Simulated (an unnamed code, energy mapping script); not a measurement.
# TlCrCl3 in the perovskite structure: exchange couplings from total energies

How strongly do the moments of TlCrCl3 in the perovskite structure couple under PBEsol+U (3.32 eV)? The plan is to run several orders and fit a Heisenberg model.

Calculated with the unnamed code; PBEsol with U = 3.32 eV on Cr d, ortho-atomic projectors; plane waves, U on orthogonalised atomic orbitals unless named otherwise, collinear spin, no spin–orbit coupling.

## 1. Set-up

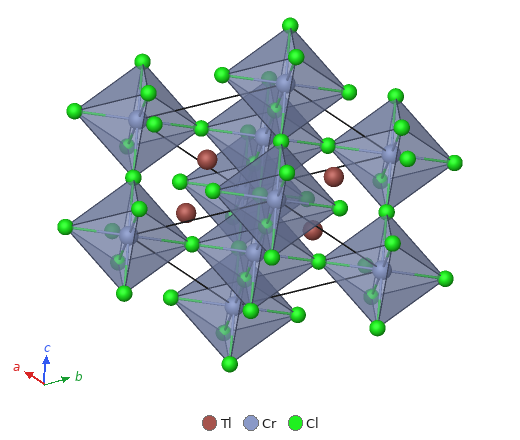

The starting structure, seen from a free direction (thallium brown, chromium light blue, chlorine green). Some periodic images of atoms are drawn too.

Coordinates:

```cif
data_structure
_symmetry_space_group_name_H-M 'P 1'
_symmetry_Int_Tables_number 1
_cell_length_a 6.9434
_cell_length_b 6.9434
_cell_length_c 4.9097
_cell_angle_alpha 90.000
_cell_angle_beta 90.000
_cell_angle_gamma 90.000
_cell_volume 236.70
loop_
_atom_site_label
_atom_site_type_symbol
_atom_site_fract_x
_atom_site_fract_y
_atom_site_fract_z
_atom_site_occupancy
Tl1 Tl 0.00000 0.50000 0.50000 1
Tl2 Tl 0.50000 0.00000 0.50000 1
Cr3 Cr 0.00000 0.00000 0.00000 1
Cr4 Cr 0.50000 0.50000 0.00000 1
Cl5 Cl 0.00000 0.00000 0.50000 1
Cl6 Cl 0.50000 0.50000 0.50000 1
Cl7 Cl 0.25000 0.25000 0.00000 1
Cl8 Cl 0.75000 0.75000 0.00000 1
Cl9 Cl 0.25000 0.75000 0.00000 1
Cl10 Cl 0.75000 0.25000 0.00000 1
```

This cell was built for the study (perovskite prototype, lattice guessed from radii), not taken from an experiment; the compound need not form in this structure.

The cell was relaxed beforehand in the unnamed code under PBEsol with U = 3.15 eV on Cr d, ortho-atomic projectors, from parallel moments.

The U corrects the self-interaction that lets semilocal functionals spread d and f electrons too far. Its value here is typed, not computed.

## 2. A run to fix the orbital filling

A corrected shell can settle in several orbital fillings. One parallel run, with an occupation width a fifth wider than the orders use, therefore is to supply the occupation matrices. All orders start from them.

The input, input.yaml:

```yaml
crystal:
  lattice:
    - [4.90973628, 4.90973628, 0.0]
    - [-4.90973628, 4.90973628, 0.0]
    - [0.0, 0.0, 4.90973628]
  atoms:
    - { symbol: Tl, position: [0.0, 0.5, 0.5] }
    - { symbol: Tl, position: [0.5, 0.0, 0.5] }
    - { symbol: Cr, position: [0.0, 0.0, 0.0], spin: 3.0 }
    - { symbol: Cr, position: [0.5, 0.5, 0.0], spin: 3.0 }
    - { symbol: Cl, position: [0.0, 0.0, 0.5] }
    - { symbol: Cl, position: [0.5, 0.5, 0.5] }
    - { symbol: Cl, position: [0.25, 0.25, 0.0] }
    - { symbol: Cl, position: [0.75, 0.75, 0.0] }
    - { symbol: Cl, position: [0.25, 0.75, 0.0] }
    - { symbol: Cl, position: [0.75, 0.25, 0.0] }
magnetization:
  spin_polarized: true
kpoints:
  mp_grid: { grid: [5, 5, 8] }
hamiltonian:
  xc: pbesol
  hubbard:
    sites: [{ species: Cr, l: d, u_eff: 3.32 }]
    projectors: ortho-atomic
scf:
  occupations: { method: fermi_dirac, width: 0.06 }
output:
  eigenvalues: true
```

Launch:

```console
dft run input.yaml --threads 4 --pin off --max-ram 8192MiB --backend cpu --events-out ev --progress --plain --runs-dir out
```

Numbers of over 12 decimals in the logs are rounded to 6 here.

Log:

```text
Engine: dft, aarch64-unknown-linux-gnu
Pseudopotentials: kind: paw
Pseudopotential: Tl, paw, valence charge 13, recommended cutoff 420 eV (normal), Tl.paw
Pseudopotential: Cr, paw, valence charge 14, recommended cutoff 420 eV (normal), Cr.paw
Pseudopotential: Cl, paw, valence charge 7, recommended cutoff 420 eV (normal), Cl.paw
Functional definition: PBEsol
  exchange = pbesol_x
  correlation = pbesol_c
Crystal: 10 atoms, lattice volume = 236.703 Å³
Basis set: ecut = 420 eV, 4621 PW (Γ)
Bands: 62, of which v1, the nominal top of the filled ones, is band 48 counted from 1 (47 counted from 0)
Symmetry: 32 space group operations
Space group: Pm-3m (ITA 221), of the structure as read, at distance tolerance 6.2e-5 Å
Magnetic group: BNS 221.92 (UNI 1594), of the structure as read, at distance tolerance 6.2e-5 Å
k-points: 30 of 200
Non-local potential: Tl, projectors of the file, l = 0: 2, l = 1: 2, l = 2: 2, l = 3: 1
Non-local potential: Cr, projectors of the file, l = 0: 3, l = 1: 2, l = 2: 3, l = 3: 1
Non-local potential: Cl, projectors of the file, l = 0: 2, l = 1: 2, l = 2: 2
PAW form: soft (Blöchl's): semilocal exchange-correlation on the pseudo side does not see the compensation charge
PAW frozen core: Tl, regenerated for the run's functional, and the local potential with it (the file was generated under x = pbe(κ = 0.804, μ = 0.219515), c = pbe(β = 0.066725))
PAW frozen core: Cr, regenerated for the run's functional, and the local potential with it (the file was generated under x = pbe(κ = 0.804, μ = 0.219515), c = pbe(β = 0.066725))
PAW frozen core: Cl, regenerated for the run's functional, and the local potential with it (the file was generated under x = pbe(κ = 0.804, μ = 0.219515), c = pbe(β = 0.066725))
PAW one-centre angular grid: Tl, 590 points (default); XC on 64 Gauss nodes
PAW one-centre angular grid: Cr, 590 points (default); XC on 64 Gauss nodes
PAW one-centre angular grid: Cl, 110 points (default); XC on 64 Gauss nodes
Initial density: superposition of atomic densities (chi_scale 0.1, normalization cell, long waves kept (reshape's long-wave potential 0.03 eV rms))
Starting moments: Σ|m| = 6 μB on 2 of 10 sites
Initial wavefunctions: pseudopotential atomic-orbital guess
Functional: x = pbesol(κ = 0.804, μ = 0.123457), c = pbesol(β = 0.046)
SCF iter   1: F=—  HF=-35661.877920 eV  |F-HF|=—  |Δ(HF+E_count)|=         —  Δρ=4.81e-2 (↑4.81e-2 ↓2.30e-2)  dr2=9.18e0  dr2_m=1.55e0  M=8.000 μB ∫|m|=8.568 μB  β_m=1.00  ethr=3.10e-3  ⟨swp⟩=6.9  Hψ=13893  notcnv=0  defer=11
preconditioner: auto → Kerker (q_TF=auto, 2.347 Å⁻¹)  [metal: Δε(μ)=0.042 eV  Ē_g=10.671 eV  σ=0.060 eV  W_gap=0.17  n_scr=46 (ndim 8)  ℏωp=21.6 eV  f_vac=0.000  D(μ)=1.82/eV (n_scr^D=4)]
[...]
spin=Collinear: Kerker preconditioning applied to the charge; magnetization (m = ρ↑ − ρ↓) channel mixes plain (no charge-response kernel on spin).
[...]
an SCF along what the orbitals of the run's state read of its open shells (or to have them read: on a GPU, or by another smearing), with 16 of the crystal's symmetry operations given up (45 k-points in place of 30), reached no lower state that the run goes on to. This is no proof of a minimum
[...]
spin=Collinear: Kerker preconditioning applied to the charge; magnetization (m = ρ↑ − ρ↓) channel mixes plain (no charge-response kernel on spin).
[...]
an SCF along what the orbitals of the run's state read of its open shells (or to have them read: on a GPU, or by another smearing), with 16 of the crystal's symmetry operations given up, reached no lower state that the run goes on to. This is no proof of a minimum
SCF converged after 14 iterations
Magnetization: 8.0000 μB (52.0000 up, 44.0000 down)
Absolute magnetization: 8.6100 μB (∫|ρ↑−ρ↓|, with the PAW one-centre terms)
Spin contamination: 0.1548 ħ² per cell (⟨S²⟩ above its minimum at these occupations)
Per-site moments (μB) at R_I (Å): [(0.00478598, 1.432079), (0.00478598, 1.432079), (3.544872, 1.01263310775), (3.544872, 1.012633), (-0.032800, 1.01263310775), (-0.032800, 1.01263310775), (-0.030409, 1.01263310775), (-0.030409, 1.012633), (-0.030409, 1.012633), (-0.030409, 1.012633)]
Free energy (F): -35661.061074 eV
Harris-Foulkes:  -35661.061074 eV  (|F-HF|=6.02e-9)
Internal energy: -35661.041885 eV  (E = F + TS)
E sigma→0 (E₀):  -35661.051479 eV
Entropy (-TS):   -0.019189 eV (-1.919 meV/atom)
Fermi energy:    6.500198 eV
--- Per-component energies (eV) ---
  E_band       = -737.472564
  E_kinetic    = 2310.618878
  E_local      = -7659.301913  (includes V_loc(G=0)·N_el)
  E_nonlocal   = 988.851911
  E_hartree    = 3004.023070
  E_xc         = -1365.650089
  E_vxc        = -1360.372463  (∫ρ·V_xc dr)
  E_hubbard    = 2.581910  (on-site DFT+U / exact-exchange correction)
  E_vhub       = -10.351548  (the Hubbard potential's part of the band-sum identity)
  E_paw        = -26225.789211  (= ΣΔE_a)
  E_vpaw       = -1014.956090  (= ΣTr[D̂ρ^β])
  E_aug_tail   = 0.001325  (compensation charges beyond the density's cutoff)
  E_ewald      = -6717.244887
  E_core_change = 0.867122  (= ΣΔE_core)
  E_smearing   = -0.019189  (= −TS)
  E_closure    = -0.000000  (closes the sum)
  Σ components = -35661.061074   (vs F -35661.061074, Δ=0.00e0)
--- Band table (eV; the first three rows and the last of 60) ---
  k-point 0 ↑: bands = [... 44 lower, 3.7726, 3.7726, 4.3885, 4.8755, 4.8755, 5.2445, 5.2966, 5.3966, ... 10 higher]
  k-point 1 ↑: bands = [... 44 lower, 4.0462, 4.0462, 4.3868, 4.8473, 4.8473, 5.1445, 5.2960, 5.6775, ... 10 higher]
  k-point 2 ↑: bands = [... 44 lower, 4.3828, 4.4360, 4.4360, 4.7897, 4.7897, 4.9712, 5.2945, 6.0893, ... 10 higher]
  k-point 29 ↓: bands = [... 44 lower, 9.5224, 9.6015, 9.7939, 9.9605, 9.9622, 9.9663, 10.1232, 10.2656, ... 10 higher]
Occupation matrices written to <dir>
```

It took 5.4 min on 4 threads of Arm Neoverse V2, shared host; peak memory 3.5 GiB.

Read from the output:

| Item | Value |
| --- | --- |
| final state | ferromagnetic |
| electrons in the corrected shells | 4.673, 4.673 e |
| largest moment | 3.545 μB |

## 3. Parallel start in cell A (10 atoms)

Each cell gets its own parallel run on the same mesh, so that most of the mesh error cancels in the differences.

This run holds the same structure in another cell (a 6.943 → 4.910 Å, c 4.910 → 6.943 Å).

The input, input.yaml:

```yaml
crystal:
  lattice:
    - [0.0, 0.0, 4.90973628]
    - [4.90973628, 4.90973628, 0.0]
    - [-4.90973628, 4.90973628, 0.0]
  atoms:
    - { symbol: Tl, position: [0.5, 0.0, 0.5] }
    - { symbol: Tl, position: [0.5, 0.5, 0.0] }
    - { symbol: Cr, position: [0.0, 0.0, 0.0], spin: 3.0 }
    - { symbol: Cr, position: [0.0, 0.5, 0.5], spin: 3.0 }
    - { symbol: Cl, position: [0.5, 0.0, 0.0] }
    - { symbol: Cl, position: [0.5, 0.5, 0.5] }
    - { symbol: Cl, position: [0.0, 0.25, 0.25] }
    - { symbol: Cl, position: [0.0, 0.75, 0.75] }
    - { symbol: Cl, position: [0.0, 0.25, 0.75] }
    - { symbol: Cl, position: [0.0, 0.75, 0.25] }
magnetization:
  spin_polarized: true
kpoints:
  mp_grid: { grid: [8, 5, 5] }
hamiltonian:
  xc: pbesol
  hubbard:
    sites:
      - { species: Cr, l: d, u_eff: 3.32 }
      - { site: 2, l: d, u_eff: 3.32, starting_ns: [{ spin: up, occupation_matrix: cr3_major }, { spin: down, occupation_matrix: cr3_minor }] }
      - { site: 3, l: d, u_eff: 3.32, starting_ns: [{ spin: up, occupation_matrix: cr4_major }, { spin: down, occupation_matrix: cr4_minor }] }
    projectors: ortho-atomic
    occupation_matrices:
      cr3_major:
        matrix:
          - [0.654, 0.0, 0.0, 0.0, 0.0]
          - [0.0, 0.993, 0.0, 0.0, 0.0]
          - [0.0, 0.0, 0.993, 0.0, 0.0]
          - [0.0, 0.0, 0.0, 0.693, 0.0]
          - [0.0, 0.0, 0.0, 0.0, 0.993]
      cr3_minor:
        matrix:
          - [0.114, 0.0, 0.0, 0.0, 0.0]
          - [0.0, 0.04, 0.0, 0.0, 0.0]
          - [0.0, 0.0, 0.04, 0.0, 0.0]
          - [0.0, 0.0, 0.0, 0.113, 0.0]
          - [0.0, 0.0, 0.0, 0.0, 0.04]
      cr4_major:
        matrix:
          - [0.654, 0.0, 0.0, 0.0, 0.0]
          - [0.0, 0.993, 0.0, 0.0, 0.0]
          - [0.0, 0.0, 0.993, 0.0, 0.0]
          - [0.0, 0.0, 0.0, 0.693, 0.0]
          - [0.0, 0.0, 0.0, 0.0, 0.993]
      cr4_minor:
        matrix:
          - [0.114, 0.0, 0.0, 0.0, 0.0]
          - [0.0, 0.04, 0.0, 0.0, 0.0]
          - [0.0, 0.0, 0.04, 0.0, 0.0]
          - [0.0, 0.0, 0.0, 0.113, 0.0]
          - [0.0, 0.0, 0.0, 0.0, 0.04]
scf:
  occupations: { method: fermi_dirac, width: 0.05 }
output:
  eigenvalues: true
  write_density: true
  write_potential: true
  elf: true
  volumetric_format: npy
```

Log:

```text
[...]
Crystal: 10 atoms, lattice volume = 236.703 Å³
Basis set: ecut = 420 eV, 4621 PW (Γ)
Bands: 62, of which v1, the nominal top of the filled ones, is band 48 counted from 1 (47 counted from 0)
Symmetry: 32 space group operations
[...]
k-points: 30 of 200
[...]
Starting moments: Σ|m| = 6 μB on 2 of 10 sites
[...]
SCF iter   1: F=—  HF=-35662.389305 eV  |F-HF|=—  |Δ(HF+E_count)|=         —  Δρ=4.57e-2 (↑4.57e-2 ↓2.33e-2)  dr2=7.97e0  dr2_m=1.52e0  M=8.000 μB ∫|m|=8.530 μB  β_m=1.00  ethr=3.10e-3  ⟨swp⟩=7.0  Hψ=13853  notcnv=0  defer=14
[...]
SCF iter  14: F=-35661.058086 eV  HF=-35661.058086 eV  |F-HF|=4.06e-9  |Δ(HF+E_count)|=   2.61e-8  Δρ=2.21e-6 (↑2.21e-6 ↓9.12e-7)  dr2=1.80e-8  dr2_m=1.59e-9  M=8.000 μB ∫|m|=8.615 μB  ethr=6.68e-11  ⟨swp⟩=1.0  Hψ=10119  notcnv=0
SCF 1 converged in 14 iterations: F = -35661.058086 eV  dr2 = 1.80e-8
[...]
SCF converged after 14 iterations
an eigenvalue changed by more than its tolerance at an iteration that met the thresholds in force, so the SCF went on 1 time: the last check found none over its tolerance
Magnetization: 8.0000 μB (52.0000 up, 44.0000 down)
Absolute magnetization: 8.6101 μB (∫|ρ↑−ρ↓|, with the PAW one-centre terms)
[...]
Per-site moments (μB) at R_I (Å): [(0.00478726, 1.432079), (0.00478726, 1.432079), (3.544885, 1.01263310775), (3.544885, 1.012633), (-0.032913, 1.01263310775), (-0.032913, 1.01263310775), (-0.030354, 1.01263310775), (-0.030354, 1.012633), (-0.030354, 1.012633), (-0.030354, 1.012633)]
Free energy (F): -35661.058086 eV
[...]
Internal energy: -35661.044217 eV  (E = F + TS)
E sigma→0 (E₀):  -35661.051151 eV
Entropy (-TS):   -0.013869 eV (-1.387 meV/atom)
Fermi energy:    6.500728 eV
[...]
--- Specified on-site occupations, and those of the state reported ---
  electrons in the specified blocks: 9.3460 specified, 9.3468 found
  site 2 (l=d) ↑: largest change of an orbital's occupation 0.0017; electrons 4.3260 specified, 4.3254 found; spectral distance 0.0022
[...]
site 2 (l=d) ↓: largest change of an orbital's occupation 0.0003; electrons 0.3470 specified, 0.3480 found; spectral distance 0.0005
[...]
--- Band table (eV; the first three rows and the last of 60) ---
  k-point 0 ↑: bands = [... 44 lower, 3.7727, 3.7727, 4.3889, 4.8752, 4.8752, 5.2458, 5.2920, 5.4014, ... 10 higher]
  k-point 1 ↑: bands = [... 44 lower, 3.9967, 4.0860, 4.2610, 4.7998, 4.8086, 5.1716, 5.4932, 5.6121, ... 10 higher]
  k-point 2 ↑: bands = [... 44 lower, 4.3113, 4.3133, 4.5352, 4.5967, 4.6147, 4.9336, 5.6305, 5.7135, ... 10 higher]
  k-point 29 ↓: bands = [... 44 lower, 9.5223, 9.6014, 9.7941, 9.9604, 9.9621, 9.9666, 10.1249, 10.2672, ... 10 higher]
Occupation matrices written to <dir>
```

Wall time 20 s (4 threads); peak memory 1.3 GiB.

Spin moment in the sphere by atom:

| atom | spin moment in the sphere (μB) |
| --- | --- |
| Tl1 | 0.00 |
| Tl2 | 0.00 |
| Cr3 | 3.54 |
| Cr4 | 3.54 |
| Cl5 | -0.03 |
| Cl6 | -0.03 |
| Cl7 | -0.03 |
| Cl8 | -0.03 |
| Cl9 | -0.03 |
| Cl10 | -0.03 |

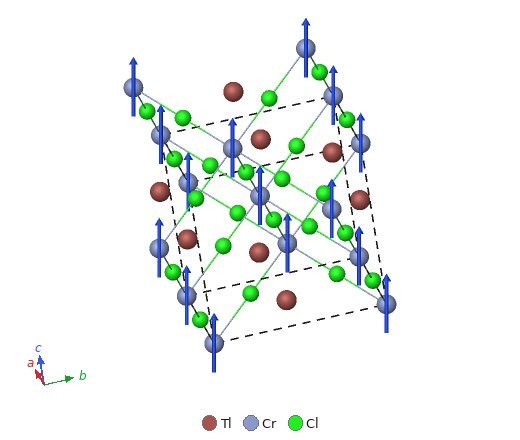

Spin moment in the sphere as arrows, the longest 3.54 μB. Up and down stand for the sign. Arrows give size and sign along the axis of quantisation, drawn up and down the page. 2×1×1 cells are drawn. Some periodic images of atoms are drawn too.

The run ends ferromagnetic.

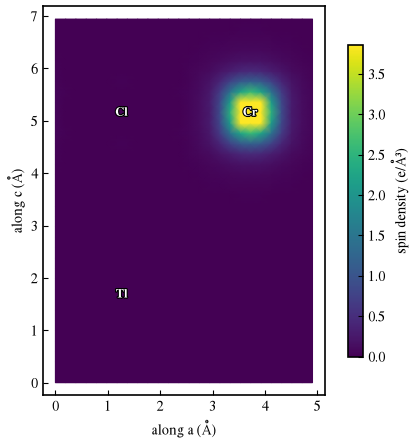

Spin density in the ac plane at fractional y = 0.000, with atoms of Tl and Cr and Cl within 0.2 Å of it. The map starts off the cell's origin, so that atoms lie inside it.

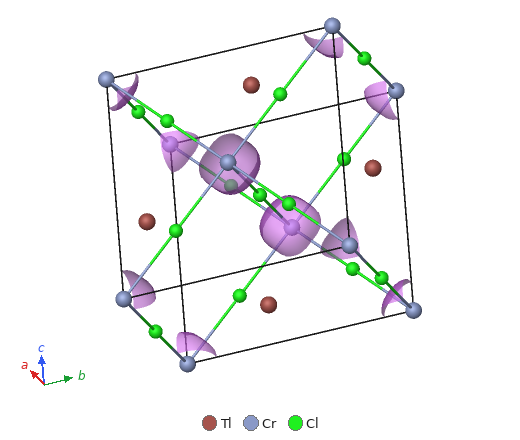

Surface of spin density = 0.27 e/Å³, which holds about 70 % of the integral of its size.

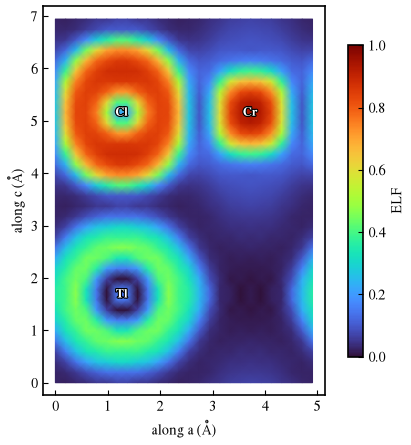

ELF in the ac plane at fractional y = 0.000, with atoms of Tl and Cr and Cl within 0.2 Å of it. It is the smooth field of the valence electrons, not physical close to the nuclei. The map starts off the cell's origin, so that atoms lie inside it.

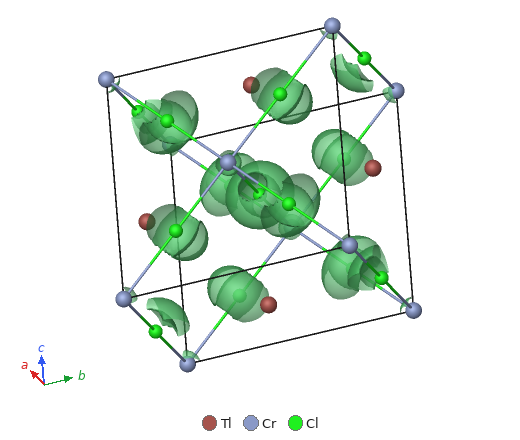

Surface of ELF = 0.85.

(Continued in part 2 of 2.)

[Logs and program files are shortened in this print: banners, set-up blocks, solver, clock and traceback lines can be left out without a mark of their own.]

[Logs are printed without paths, hosts, clocks, repeated set-up lines and the standing remarks that a program may print on its own settings, such as how far it seeks lower states.]

[Hosts, paths, dates, database ids (printed as entryN), source tags and the programs' standing remarks are cut or masked in the printed files.]

[Where a cell is said to come from a database of computed structures, the database is the Materials Project.]
